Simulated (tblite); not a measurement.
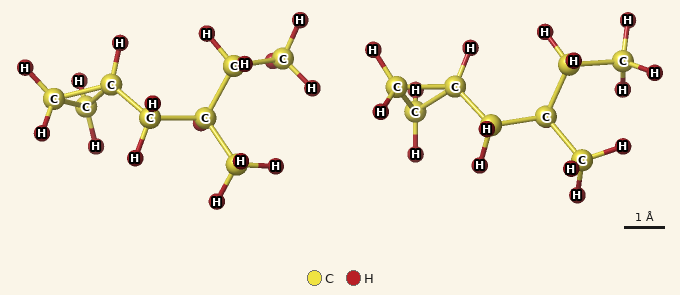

Two geometries of C$_{8}$H$_{16}$, drawn at one scale. One is the start of a relaxation, the other its converged end. A ball-and-stick model, seen at a tilt.

Level of theory: tblite, GFN2-xTB geometry optimisation, gas phase. 

Question: Which of the two is the end point?

Answer: The left one is the relaxed one. The atom that moves furthest after the best rigid fit is an H atom (0.87 Å). By element the largest moves are H 0.87 Å, C 0.37 Å. Some distances before and after: C–C 1.478 → 1.538 Å, C–H 1.128 → 1.079 Å, C–C 1.544 → 1.499 Å, C–C 1.474 → 1.511 Å. Among the angles between lasting bonds that change: C–C–H 109.9° → 118.9°, C–C–C 113.3° → 119.4°, C–C–C 107.4° → 113.4°. Groups turn about C–C by about 40°, C–C by about 35°, C–C by about 20°. Over 161 geometry steps the energy falls by 88.3 kJ/mol. The run took 1.2 s on 1 thread of Arm Neoverse V1 (shared host).
